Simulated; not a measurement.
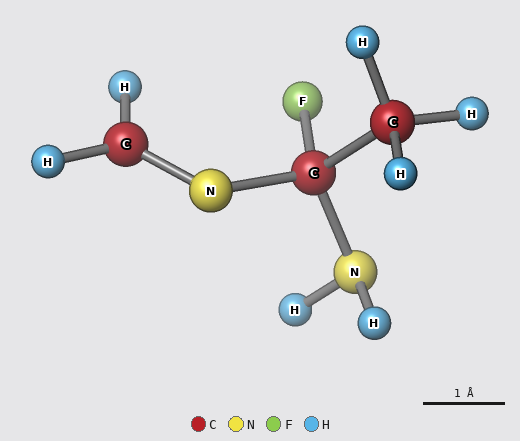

This is the input geometry for a relaxation of C3H7FN2. The picture is a ball-and-stick view, seen at a tilt.

The start comes from PBE-D4/def2-SVP.

These are results of an electronic-structure code, RKS PBE0-D4/def2-TZVP, not measurements.

Input file:
```yaml
crystal:
  periodic: [false, false, false]
  atoms:
    - {symbol: C, position_ang: [-0.450254, -1.391388, -1.468345]}
    - {symbol: N, position_ang: [0.194305, -0.387055, -1.014875]}
    - {symbol: C, position_ang: [-0.176757, 0.207627, 0.257117]}
    - {symbol: C, position_ang: [0.997406, 0.109184, 1.223611]}
    - {symbol: N, position_ang: [-0.598663, 1.577306, 0.083447]}
    - {symbol: F, position_ang: [-1.266538, -0.469035, 0.838292]}
    - {symbol: H, position_ang: [-1.287061, -1.881589, -0.924057]}
    - {symbol: H, position_ang: [-0.167242, -1.802380, -2.458075]}
    - {symbol: H, position_ang: [0.731095, 0.616914, 2.169448]}
    - {symbol: H, position_ang: [1.897758, 0.581858, 0.786831]}
    - {symbol: H, position_ang: [1.222277, -0.954891, 1.426293]}
    - {symbol: H, position_ang: [0.206496, 2.138607, -0.220154]}
    - {symbol: H, position_ang: [-1.282422, 1.619943, -0.684733]}
basis:
  gaussian: {orbitals: def2-TZVP}
hamiltonian: {xc: pbe0, dispersion: d4}
relax: {f_tol: 0.005, max_steps: 150}
```

Command:
```bash
dft run in.yaml --threads 4 --pin off --events-out ev --progress --plain --max-ram 10444MiB
```

What does the optimiser find from here?

After 14 accepted moves (15 points after the start) the energy has fallen by 0.062 eV. The largest force component goes from 0.81 to 0.0035 eV/Å. The line search rejected the trial step at point 8 of the run, counted from 0. The forces were under the threshold at step 9 (counted from 0), but the run went on from there. H12 moves most after the best rigid fit: 0.054 Å. Largest moves by element: H 0.054 Å, C 0.022 Å, F 0.021 Å, N 0.017 Å. Among the contacts that change: C1–H7 1.112 → 1.092 Å, C1–N2 1.277 → 1.259 Å, N5–H12 1.027 → 1.012 Å, C3–F6 1.408 → 1.393 Å.

History of the run:

| step | E − E(0), eV | largest force component, eV/Å | note |
| --- | --- | --- | --- |
| 0 | 0.0000 | 0.8119 |  |
| 1 | -0.0551 | 0.2351 |  |
| 2 | -0.0581 | 0.1695 |  |
| 3 | -0.0585 | 0.1519 |  |
| 4 | -0.0611 | 0.0544 |  |
| 5 | -0.0614 | 0.0177 |  |
| 6 | -0.0615 | 0.0109 |  |
| 7 | -0.0615 | 0.0080 |  |
| 8 | -0.0615 | 0.0218 | rejected |
| 9 | -0.0615 | 0.0042 |  |
| 10 | -0.0616 | 0.0075 |  |
| 11 | -0.0616 | 0.0094 |  |
| 12 | -0.0616 | 0.0060 |  |
| 13 | -0.0616 | 0.0102 |  |
| 14 | -0.0616 | 0.0053 |  |
| 15 | -0.0616 | 0.0035 |  |

Final geometry:

```xyz
13

C    -0.4479   -1.3901   -1.4481
N     0.1880   -0.3939   -1.0133
C    -0.1769    0.2048    0.2471
C     0.9879    0.1076    1.2044
N    -0.5942    1.5630    0.0753
F    -1.2567   -0.4625    0.8211
H    -1.2739   -1.8618   -0.9112
H    -0.1611   -1.8065   -2.4131
H     0.7204    0.5963    2.1409
H     1.8680    0.5873    0.7752
H     1.2204   -0.9407    1.3913
H     0.2038    2.1364   -0.1661
H    -1.2573    1.6253   -0.6887
```

The end point in the same view:

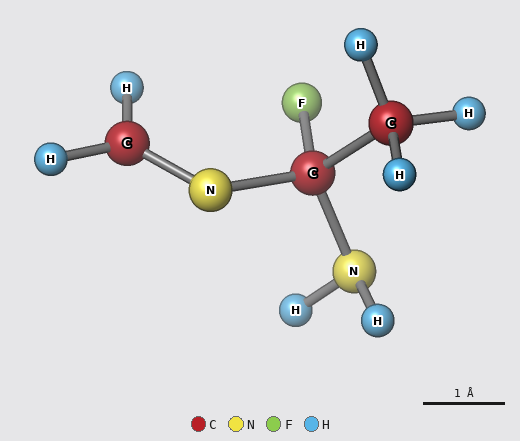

Cost: the PBE0-D4/def2-TZVP relaxation behind this (13 atoms in its input) took 66 s of wall time on 4 threads of Arm Neoverse V1. The host was shared, and the program was a development build.
